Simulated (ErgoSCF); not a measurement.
# C2HK (SMILES C#[C][K]) at 5 levels

Aim: a comparison of 5 runs (HF/STO-3G, HF/3-21G, HF/def2-SVP, B3LYP/3-21G, PBE0/def2-SVP) of C2HK. 

The results are computed with ErgoSCF 3.8.

### Step 1. The molecule

C2HK: 4 atoms, total charge 0, spin state singlet. SMILES: `C#[C][K]`. Geometry: a GFN2-xTB relaxation, a rough one for these elements and not checked as a minimum.

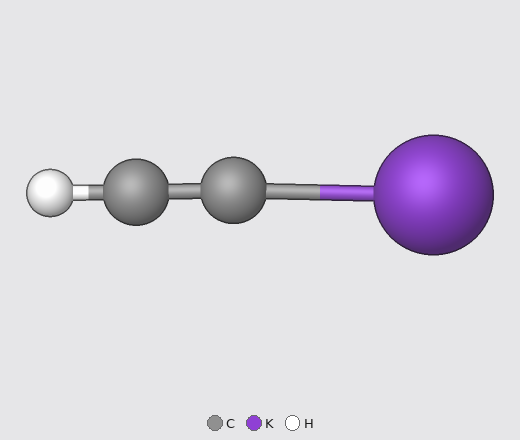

The structure, seen from a chosen angle (carbon grey, potassium purple, hydrogen white).

### Step 2. A single-point energy at HF/STO-3G (run 1)

input.ego reads:

```
set_nthreads(1)
molecule_inline
C  -1.45378520 0.93996867 -0.51041503
C  0.41239493 -0.21546657 0.09845473
K  4.12629258 -2.69769743 1.46508577
H  -3.08490231 1.97319533 -1.05314437
EOF
tmpdir = "."
basis = "STO-3G"
scf.output_mulliken_pop = 1
scf.max_number_of_iterations = 120
scf.use_diagonalization = 1
run "HF"
```

The basis set STO-3G is read from a file made from the Basis Set Exchange's data (not shown).

The run is started by

```bash
$ ergo input.ego
```

What it wrote:

```text
[...]
INSC SCF_general constructor, number of basis functions: 24
[...]
INSC Energy   1 =       -546.18511318716
[...]
INDE E_LUMO =          0.16403836362
[...]
INSC Energy  16 =       -668.34653240750  ( diff     -0.000000000003070 )
[...]
RESC CONVERGED after  16 iterations.
RESC FINAL ENERGY:       -668.34653240750
[...]
INSC SCF: dipole_moment_x [atomic units] =       2.69010282
INSC SCF: dipole_moment_y [atomic units] =      -1.79641116
INSC SCF: dipole_moment_z [atomic units] =       0.98995412
[...]
```

Run time: 1.9 s. Hardware: 1 thread of Arm Neoverse V1, shared host; peak memory 0.26 GiB.

### Step 3. A single-point energy at HF/3-21G (run 2)

ergo.in reads:

```
set_nthreads(1)
scf.max_number_of_iterations = 120
tmpdir = "."
scf.output_mulliken_pop = 1
scf.use_diagonalization = 1
charge = 0
basis = "3-21G"
molecule_inline
C   -1.45378520   0.93996867  -0.51041503
C    0.41239493  -0.21546657   0.09845473
K    4.12629258  -2.69769743   1.46508577
H   -3.08490231   1.97319533  -1.05314437
EOF
run "HF"
```

The basis set 3-21G is read from a file made from the Basis Set Exchange's data (not shown).

The run is started by

```bash
$ ergo ergo.in
```

What it wrote:

```text
[...]
INSC SCF_general constructor, number of basis functions: 37
[...]
INSC Energy   1 =       -388.66343249979
[...]
INDE E_LUMO =         -0.00858229373
[...]
INSC Energy  17 =       -671.96078775772  ( diff     -0.000000000000568 )
[...]
RESC CONVERGED after  17 iterations.
RESC FINAL ENERGY:       -671.96078775772
[...]
INSC SCF: dipole_moment_x [atomic units] =       2.99009227
INSC SCF: dipole_moment_y [atomic units] =      -2.00702306
INSC SCF: dipole_moment_z [atomic units] =       1.11066939
[...]
```

Run time: 2.2 s. Hardware: 1 thread of Arm Neoverse V1, shared host; peak memory 0.26 GiB.

### Step 4. A single-point energy at HF/def2-SVP (run 3)

molecule.xyz reads:

```xyz
4

C     -0.769310     0.497410    -0.270100
C      0.218230    -0.114020     0.052100
K      2.183540    -1.427560     0.775290
H     -1.632460     1.044170    -0.557300
```

input.ego reads:

```
set_nthreads(1)
molecule "molecule.xyz"
tmpdir = "."
scf.use_diagonalization = 1
scf.max_number_of_iterations = 120
basis = "def2-SVP"
scf.output_mulliken_pop = 1
run "HF"
```

The basis set def2-SVP is read from a file made from the Basis Set Exchange's data (not shown).

The run is started by

```bash
$ ergo < input.ego
```

What it wrote:

```text
[...]
INSC SCF_general constructor, number of basis functions: 57
[...]
INSC Energy   1 =       -279.27645451365
[...]
INDE E_LUMO =         -0.00088698055
[...]
INSC Energy  17 =       -675.25626698060  ( diff     -0.000000000002956 )
[...]
RESC CONVERGED after  17 iterations.
RESC FINAL ENERGY:       -675.25626698060
[...]
INSC SCF: dipole_moment_x [atomic units] =       2.83098648
INSC SCF: dipole_moment_y [atomic units] =      -1.89867676
INSC SCF: dipole_moment_z [atomic units] =       1.04989271
[...]
```

Run time: 11 s. Hardware: 1 thread of Arm Neoverse V1, shared host; peak memory 0.26 GiB.

Run 4 isn't shown in full; the table further down has it.

### Step 5. The energy at PBE0/def2-SVP (run 5)

Edit molecule.xyz of step 4 so:

```diff
@@ -1,3 +1,3 @@
 4
-
+C2HK
 C     -0.769310     0.497410    -0.270100
```

run.inp reads:

```
set_nthreads("env")
molecule "molecule.xyz"
scf.use_diagonalization = 1
basis = "def2-SVP"
XC.angint = 41
scf.max_number_of_iterations = 120
tmpdir = "."
XC.radint = 1e-11
scf.output_mulliken_pop = 1
XC.sparse_mode = 0
run "PBE0"
```

The basis set def2-SVP is read from a file made from the Basis Set Exchange's data (not shown).

The run is started by

```bash
$ ergo < run.inp
```

What it wrote:

```text
[...]
INDF Weighted mixed functional:
[...]
INSC Energy   1 =       -286.18309803963
[...]
INDE E_LUMO =         -0.04125626885
[...]
INSC Energy  23 =       -676.24442551965  ( diff      0.000000000000796 )
[...]
RESC CONVERGED after  23 iterations.
RESC FINAL ENERGY:       -676.24442551965
[...]
INSC SCF: dipole_moment_x [atomic units] =       2.68394504
INSC SCF: dipole_moment_y [atomic units] =      -1.80129791
INSC SCF: dipole_moment_z [atomic units] =       0.99636391
[...]
```

Wall time 20 s (1 thread of Arm Neoverse V1, shared host); peak memory 0.26 GiB.

### Step 6. The series

```tsv
run	level	integration grid	radint	energy (Eh)	dipole moment (D)	wall time
1	HF/STO-3G	–	–	-668.346532	8.60	1.9 s
2	HF/3-21G	–	–	-671.960788	9.58	2.2 s
3	HF/def2-SVP	–	–	-675.256267	9.07	11 s
4	B3LYP/3-21G	Turbo	1e-11	-673.218000	8.69	7.2 s
5	PBE0/def2-SVP	Turbo	1e-11	-676.244426	8.60	20 s
```

### Step 7. Summary of results

| quantity | value |
| --- | --- |
| run 5: total energy | -676.24443 Eh |
| run 5: dipole moment | 8.60 D |

What this shows: The dipole moment (its size) runs from 8.60 D (PBE0/def2-SVP) to 9.58 D (HF/3-21G). The two ends differ in method and basis. Totals of different functionals can't be ranked against each other. In run 1 the basis is minimal, so the values are rough. All runs together took 42 s, the longest 20 s.
